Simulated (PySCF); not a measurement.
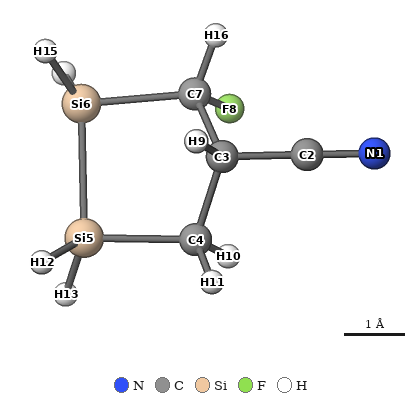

**Figure 1.** The structure (ball-and-stick view, seen at a tilt; atoms are numbered from 1 in the order of the input). Bond lengths as drawn: C–C 1.45 to 1.54 Å, C–F 1.39 Å, C–H 1.09 to 1.10 Å, C–N 1.14 Å, C–Si 1.92 to 1.94 Å, H–Si 1.46 to 1.47 Å and Si–Si 2.32 Å.

**Excited-state calculation of C4H8FNSi2**

- system: C4H8FNSi2
- method: TDDFT PBE0/6-31G*, vertical, gas phase, core orbitals frozen in the response (PySCF 2.14.0)

The geometry comes from this level: GFN2-xTB. It belongs to a series of runs on one base structure; here: PBE0/6-31G*; 3 states; aux def2-qzvpp-jkfit.

## Input file
```
{"job": {"kind": "uv", "xc": "PBE0", "basis": "6-31G*", "nstates": 3, "ntriplets": 5, "tda": false, "scf": {"aux": "def2-qzvpp-jkfit"}}, "charge": 0, "multiplicity": 1}
N      2.422915    -2.578857     0.000763
C      1.638561    -1.770138     0.195981
C      0.643099    -0.746839     0.420068
C     -0.664285    -1.121326    -0.296916
Si    -1.906843     0.334026    -0.140971
Si    -0.252533     1.932763     0.165793
C      1.160625     0.621782    -0.049195
F      1.458972     0.555031    -1.404087
H      0.472687    -0.676357     1.502985
H     -0.438548    -1.310003    -1.348466
H     -1.048245    -2.055285     0.113945
H     -2.772981     0.092968     1.021417
H     -2.752180     0.394191    -1.334593
H      0.003356     2.982666    -0.816875
H     -0.079778     2.495199     1.511641
H      2.107578     0.859120     0.447100
```

The first line tells a small driver script what to run in PySCF; the rest is the geometry in Å.

Run on 1 CPU thread, shared host.

Launched with:
```bash
OMP_NUM_THREADS=1 python <driver script> task.json out
```

## Log
```
final grid: 134256 points
cycle   1  E = -890.0693655479  dE =  9.028e-01  |g| = 6.258e-01  |ddm| = 3.880e+00
cycle   2  E = -889.8845540530  dE =  1.848e-01  |g| = 1.145e+00  |ddm| = 1.641e+00
cycle   3  E = -890.1462699225  dE = -2.617e-01  |g| = 1.812e-01  |ddm| = 1.121e+00
cycle   4  E = -890.1530229714  dE = -6.753e-03  |g| = 6.557e-02  |ddm| = 2.029e-01
cycle   5  E = -890.1538850298  dE = -8.621e-04  |g| = 1.448e-02  |ddm| = 6.572e-02
cycle   6  E = -890.1539331132  dE = -4.808e-05  |g| = 4.021e-03  |ddm| = 1.877e-02
cycle   7  E = -890.1539368302  dE = -3.717e-06  |g| = 8.335e-04  |ddm| = 4.398e-03
cycle   8  E = -890.1539370131  dE = -1.828e-07  |g| = 1.597e-04  |ddm| = 1.164e-03
cycle   9  E = -890.1539370194  dE = -6.334e-09  |g| = 4.972e-05  |ddm| = 2.481e-04
cycle  10  E = -890.1539370200  dE = -6.503e-10  |g| = 1.134e-05  |ddm| = 6.456e-05
converged SCF energy = -890.1539370200

Static polarisability (au): isotropic 89.481, principal 68.799 90.715 108.930

Singlet excitations
state   eV       nm        f      main configurations
  1   6.6918    185.3   0.00824   H->L+1 0.81, H->L 0.16
  2   6.8612    180.7   0.14334   H->L 0.76, H->L+1 0.15
  3   7.2200    171.7   0.00070   H-1->L 0.77, H->L+2 0.10

Triplet excitations (Tamm-Dancoff, eV): 5.9313 6.1314 6.3658 6.4802 6.7349
```

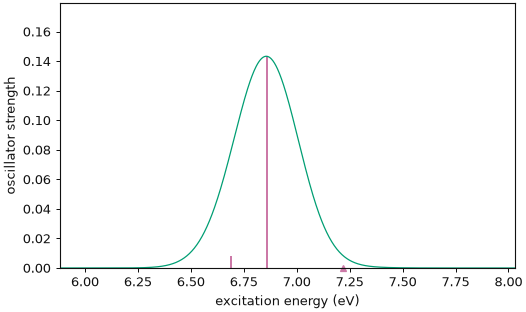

**Figure 2.** Computed excitations as sticks (degenerate states added up, dark ones marked on the axis), with a Gaussian envelope of 0.35 eV full width at half maximum, scaled to the tallest. Of the 3 states the lowest lies at 6.69 eV (f = 0.008); the strongest line is at 6.86 eV, or 181 nm (f = 0.143).

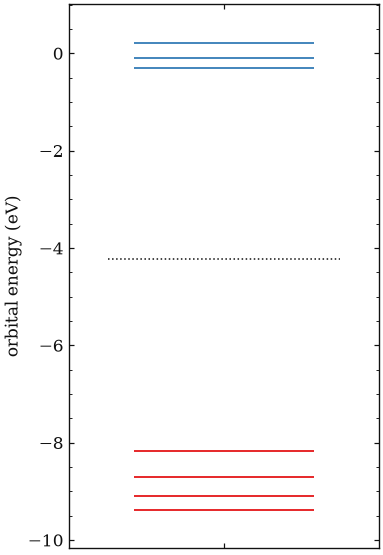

**Figure 3.** Orbital energies near the frontier; the dotted line parts filled from empty levels, and levels within 0.02 eV of each other stand side by side. Highest filled −8.17 eV, lowest empty −0.30 eV, 7.87 eV apart.

## Summary

```tsv
quantity	value
outcome	converged
total energy	−890.153937 hartree
HOMO	−8.17 eV
LUMO	−0.30 eV
dipole moment	4.44 D
mean polarisability	89.48 a.u.
lowest singlet excitation	6.69 eV
wall time	17 s
peak memory	0.71 GiB
```

## Notes

Settings chosen away from the usual ones: PBE0/6-31G*; 3 states; aux def2-qzvpp-jkfit.

Hardware: one thread of Arm Neoverse V2. The machine was shared with other jobs.
